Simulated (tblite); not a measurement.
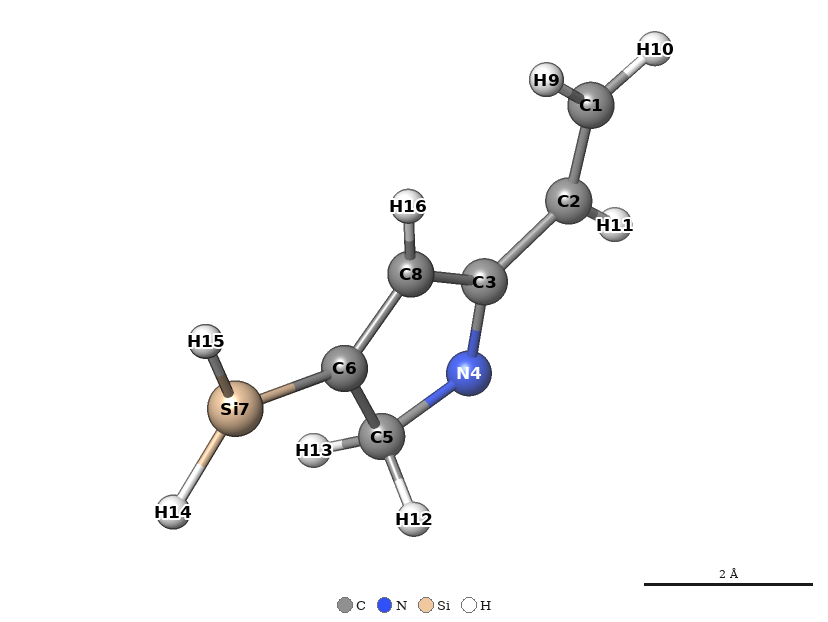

Atoms carry their numbers in the input. State: neutral, doublet. Computed geometry: GFN2-xTB optimisation. A GFN2-xTB frequency run at this geometry shows a minimum.

Question: Describe the coordination of atom 3.

Answer: C3 has 3 neighbours (C2 at 1.45, N4 at 1.30, C8 at 1.43 Å); the arrangement is trigonal planar.

Question: How are the neighbours of atom 2 arranged?

Answer: C2 has 3 neighbours (C1 at 1.33, C3 at 1.45, H11 at 1.08 Å); the arrangement is trigonal planar.

Question: How are the neighbours of atom 1 arranged?

Answer: C1 has 3 neighbours (C2 at 1.33, H9 at 1.08, H10 at 1.08 Å); the arrangement is trigonal planar.

Question: How are the neighbours of atom 8 arranged?

Answer: C8 has 3 neighbours (C3 at 1.43, C6 at 1.38, H16 at 1.07 Å); the arrangement is trigonal planar.

Question: Which bond is the longest?

Answer: C6–Si7, 1.807 Å.

Question: What is the dihedral angle N4–C3–C8–C6?

Answer: 0° in size, that is syn (eclipsed).

Run time: the GFN2-xTB harmonic vibrations run behind this (16 atoms in its input) took 0.6 s of wall time on one thread of Arm Neoverse V1, with a peak memory of 0.17 GiB. The host was shared with other jobs, which can slow a run.
